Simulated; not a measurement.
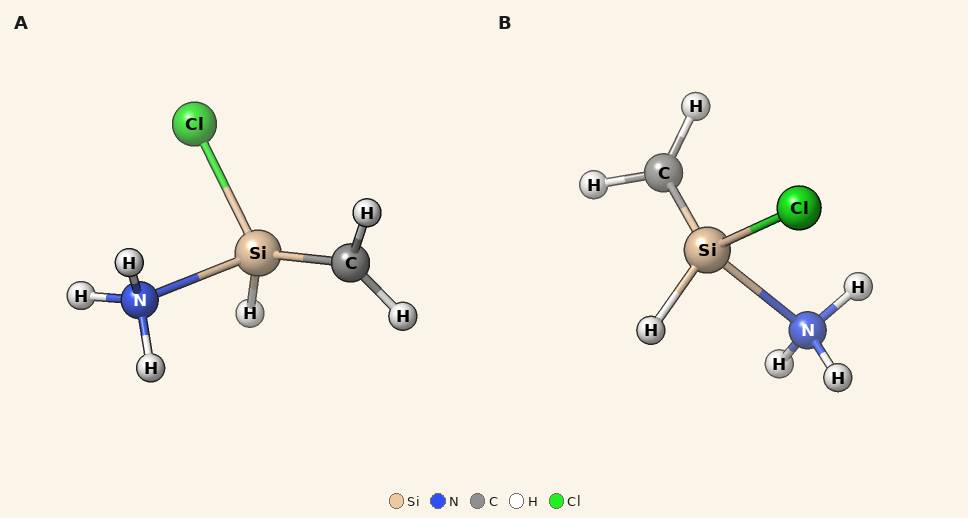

Atoms fade into the background with distance from the viewer. The geometry was computed by an optimisation with PBE0-D4/def2-TZVP.

How are A and B related: the same structure turned, mirror images, conformers, diastereomers or constitutional isomers?

Answer. They are the same structure, CH6ClNSi, seen from two directions: a rotation takes one into the other. The geometry is chiral (C1), so its mirror image would differ.

Timing: the PBE0-D4/def2-TZVP run behind this (10 atoms in its input) took 48 s of wall time on 4 threads of Arm Neoverse V2. The host was shared with other jobs. The program was a development build.
